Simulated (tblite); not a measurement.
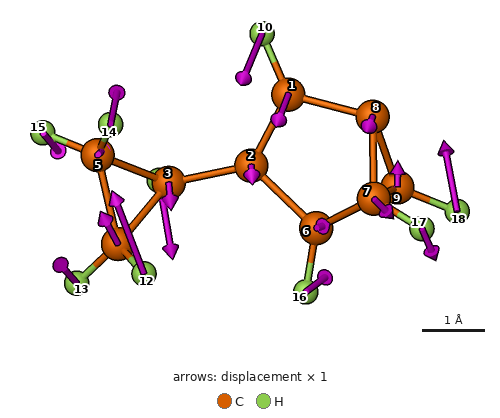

A relaxation of C9H9 (multiplicity 2). The starting structure is drawn; purple arrows show the displacements, at their true length. The two geometries are superimposed by the best rigid fit.

The picture is a ball-and-stick view, seen at a tilt.

All numbers below come from tblite 0.8.0, GFN2-xTB geometry optimisation, gas phase. 

**Which element moves most?**

Hydrogen: up to 1.68 Å, against 1.02 Å for carbon.

**Describe the change and its energy.**

The atom that moves furthest after the best rigid fit is an H atom (1.68 Å). By element the largest moves are H 1.68 Å, C 1.02 Å. Near-neighbour distances that change, for instance: C–C 1.463 → 1.499 Å, C–C 1.439 → 1.465 Å, C–C 1.481 → 1.503 Å, C–H 1.096 → 1.079 Å. Among the angles between lasting bonds that change: C–C–H 110.8° → 135.7°, C–C–H 129.1° → 137.1°, C–C–H 128.1° → 131.0°. Among other motions, torsion angles change about C–C by about 90°. After 126 geometry steps the energy has fallen by 61.4 kJ/mol. Cost: 0.63 s on 1 thread of AMD EPYC 9R45 96-Core Processor, on a shared host.
